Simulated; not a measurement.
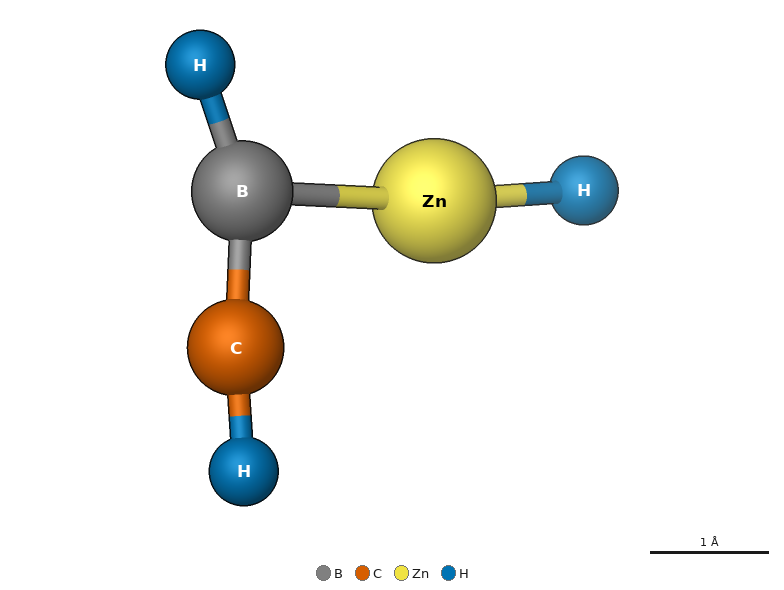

The picture shows the input geometry.

Input:

```yaml
crystal:
  periodic: [false, false, false]
  atoms:
    - {symbol: B, position_ang: [0.625736, 0.569426, -0.424505]}
    - {symbol: C, position_ang: [-0.125484, 1.148970, 0.525155]}
    - {symbol: Zn, position_ang: [-0.228071, -1.179227, -0.183680]}
    - {symbol: H, position_ang: [-0.777422, 1.484171, 1.290803]}
    - {symbol: H, position_ang: [1.435100, 0.538618, -1.240887]}
    - {symbol: H, position_ang: [-0.805547, -2.600771, -0.104134]}
basis:
  gaussian: {orbitals: def2-SVP}
hamiltonian: {xc: pbe, dispersion: d4}
relax: {f_tol: 0.03, max_steps: 250}
```

Command:

```sh
dft run in.yaml --threads 2 --pin off --events-out ev --progress --plain --max-ram 4352MiB
```

What the program printed (its end):

```
844 factors; their error is unknown
mean field -50161.44712023 eV, -1843.3991810184 hartree, gradient 1.5e-5 eV, S^2 0.000000; 1 other end points of the search recorded, 0 dependent functions left out
the calculation of the forces begins
reference -50161.44716237 eV, -1843.3991825669 hartree; 22, 22 occupied and 52, 52 virtual orbitals, 844 factors
Total energy: -50161.54175656 eV, -1843.4026588394 hartree
Atom 0 at     0.810415     0.833589    -0.516370 Å, force     0.002746    -0.000499    -0.002698 eV/Å
Atom 1 at    -0.151338     0.844452     0.444588 Å, force     0.002995    -0.000453    -0.002636 eV/Å
Atom 2 at    -0.477024    -1.072102     0.101311 Å, force    -0.001340    -0.001129     0.000909 eV/Å
Atom 3 at    -0.804570     1.231595     1.230047 Å, force     0.001283     0.001298    -0.001220 eV/Å
Atom 4 at     1.624643     0.680779    -1.379918 Å, force    -0.005528     0.002398     0.006067 eV/Å
Atom 5 at    -0.877814    -2.557125    -0.016905 Å, force    -0.000156    -0.001615    -0.000422 eV/Å
Dipole moment:    -0.067816    -0.092959     0.035217 e Å
```

Run time: the run behind this (6 atoms in its input) took 12 s (wall time) on 2 threads of Arm Neoverse V2. The host was shared with other jobs. The program was a development build.
